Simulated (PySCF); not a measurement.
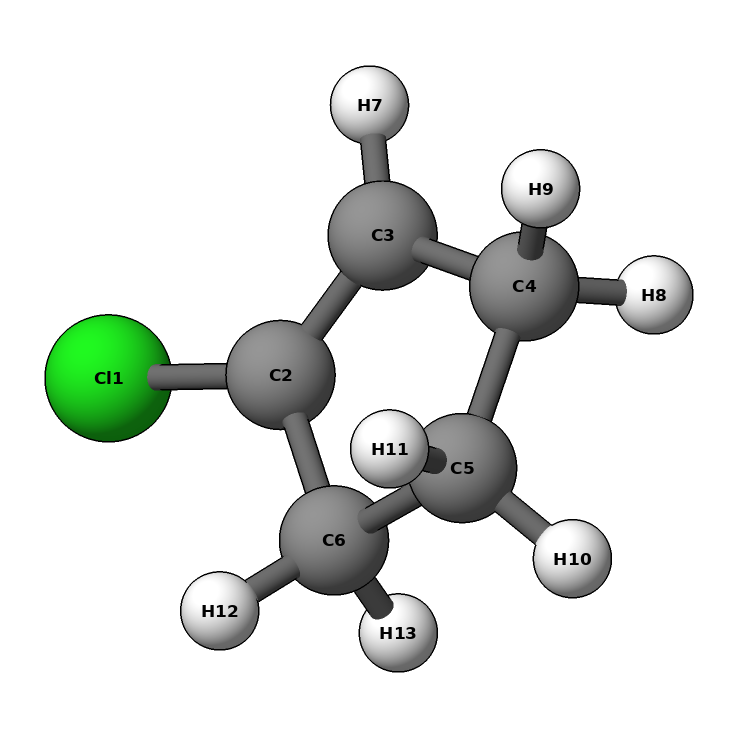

Computed geometry: PBE0-D3(BJ)/def2-SVP optimisation. No frequency run is at hand to confirm it as a minimum. Properties computed with GIAO B3LYP/pcSseg-2 NMR shielding, non-relativistic, gas phase (PySCF 2.14.0). Principal shieldings σ11 ≤ σ22 ≤ σ33, span Ω = σ33 − σ11, skew κ = 3(σiso − σ22)/Ω.

### Which C atom has the most anisotropic shielding?

C3, with a span of 190 ppm.

Give the shielding tensors of the C atoms.

```
atom    σ11    σ22    σ33   σiso      Ω      κ
  C2  −77.1   65.7   87.9   25.5  165.0  −0.73
  C3  −65.2   63.5  124.7   41.0  189.9  −0.35
  C4  122.6  143.8  161.5  142.7   38.9  −0.09
  C5  125.9  163.4  164.6  151.3   38.7  −0.94
  C6  108.3  135.0  164.5  135.9   56.3   0.05
```

Shieldings and span in ppm.

The B3LYP/pcSseg-2 NMR shielding run behind this (13 atoms in its input) took 46 s of wall time on one thread (processor not recorded).
